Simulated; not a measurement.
Be2SnN2

Input file:

```
crystal:
  lattice:
    - [3.0036663461, 2.5e-09, 0.0]
    - [-1.5018331752, 2.601251359, 0.0]
    - [0.0, 0.0, 6.2022971596]
  atoms:
    - { symbol: Be, position: [0.6666666667, 0.3333333333, 0.3816857939] }
    - { symbol: Be, position: [0.3333333333, 0.6666666667, 0.6183142061] }
    - { symbol: Sn, position: [0.0, 0.0, 0.0] }
    - { symbol: "N", position: [0.6666666667, 0.3333333333, 0.6733827156] }
    - { symbol: "N", position: [0.3333333333, 0.6666666667, 0.3266172844] }
kpoints:
  mp_grid: { grid: [12, 12, 4] }
hamiltonian:
  xc: r2scan
  dispersion: rvv10
scf:
  occupations: { method: fermi_dirac, width: 0.03 }
relax:
  f_tol: 0.01
  cell: {}
  max_steps: 120
output:
  write_density: true
  write_potential: true
  elf: true
  volumetric_format: npy
```

Run with:

```sh
dft run input.yaml --threads 2 --pin off --max-ram 2211MiB --backend cpu --events-out ev --progress --plain --runs-dir out
```

Below, planes, directions and counts refer to the conventional cell (a = 2.99 Å, b = 2.99 Å, c = 6.25 Å, α = 90.00°, β = 90.00°, γ = 120.00°).

The fields are those of the run's last geometry, not of the input's.

Space group P-3m1; a cell that goes back to a database of computed crystals (as listed there, or changed since), not necessarily the ambient phase; started from the Li2ZrN2-164 prototype, which need not be the ambient phase.

These are results of DFT, r2SCAN+rVV10, plane waves, PAW, not measurements.

Predict the valence pseudo-density and electron localisation function between the atoms.

Answer. Be–N (1.76 Å): ρ at the midpoint is about 0.78 e/Å³; the ELF peaks at about 0.90 between the atoms.
Sn–N (2.68 Å): the density is about 0.24 e/Å³ at the midpoint; the ELF is about 0.20 at the midpoint; no shared electron pair shows on this line.
Be–N (1.81 Å): the density is about 0.66 e/Å³ at the midpoint; the ELF peaks at about 0.80 in the valence shell of N, 0.7 Å from its nucleus, and is about 0.75 at the midpoint.

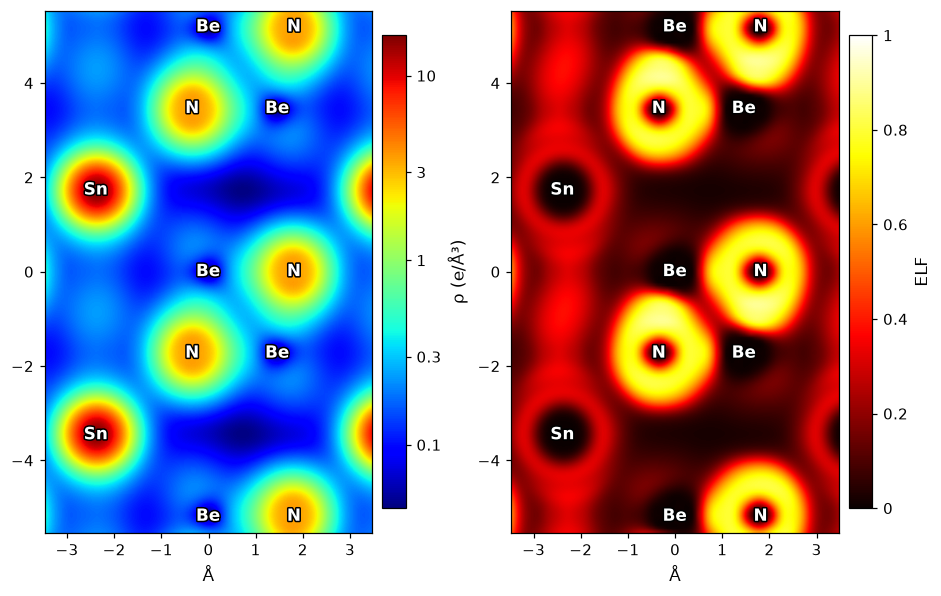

Computed valence pseudo-density and electron localisation function on the (110) plane of the conventional cell, in this order. 

Run time: the r2SCAN+rVV10 relaxation behind this (5 atoms in its input) took 18 s on 2 threads of Intel Xeon 6975P-C (Granite Rapids), with a peak memory of 0.64 GiB. The host was shared, and the program was a development build.
